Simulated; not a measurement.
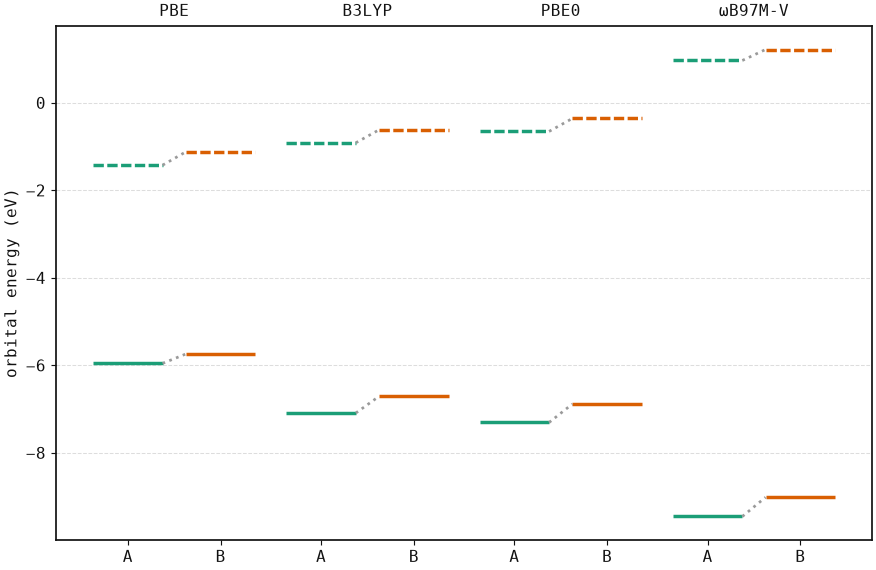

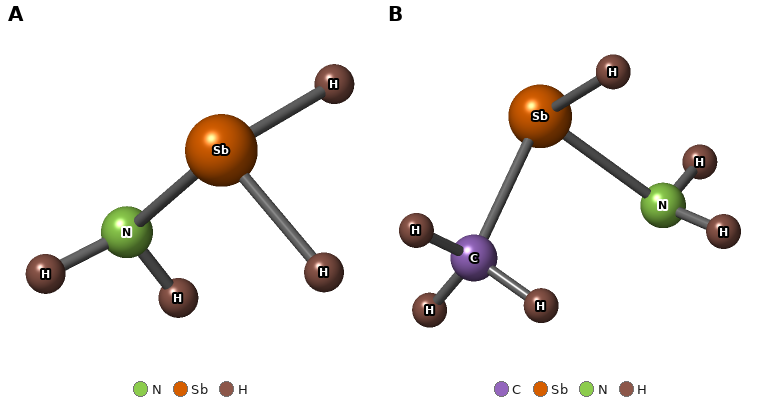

One change: A, SbNH₄ (SMILES [NH2][SbH2]), becomes B, CH₆NSb (SMILES [CH3][SbH][NH2]). H on Sb is replaced by CH₃. HOMO (solid) and LUMO (dashed) computed in def2-TZVPP at PBE0-D4/def2-TZVP geometries, both minima by their frequencies, gas phase. Empty levels above zero depend strongly on the basis.

Question: What does the change do to HOMO and LUMO?

Answer: PBE: the HOMO rises by 0.21 eV, the LUMO rises by 0.30 eV, and the separation goes from 4.53 to 4.62 eV. B3LYP: the HOMO rises by 0.38 eV, the LUMO rises by 0.30 eV, and the separation goes from 6.18 to 6.09 eV. PBE0: the HOMO rises by 0.42 eV, the LUMO rises by 0.30 eV, and the separation goes from 6.65 to 6.53 eV. ωB97M-V: the HOMO rises by 0.44 eV, the LUMO rises by 0.25 eV, and the separation goes from 10.42 to 10.23 eV.

Question: Do the functionals agree on the effect?

Answer: They agree on the direction for both levels; the HOMO shift lies between 0.21 and 0.44 eV and the LUMO shift between 0.25 and 0.30 eV, while the separations themselves differ by up to 5.9 eV between functionals.

Note: core potentials past krypton; spin-orbit coupling is left out, and with Sb it can shift these values.
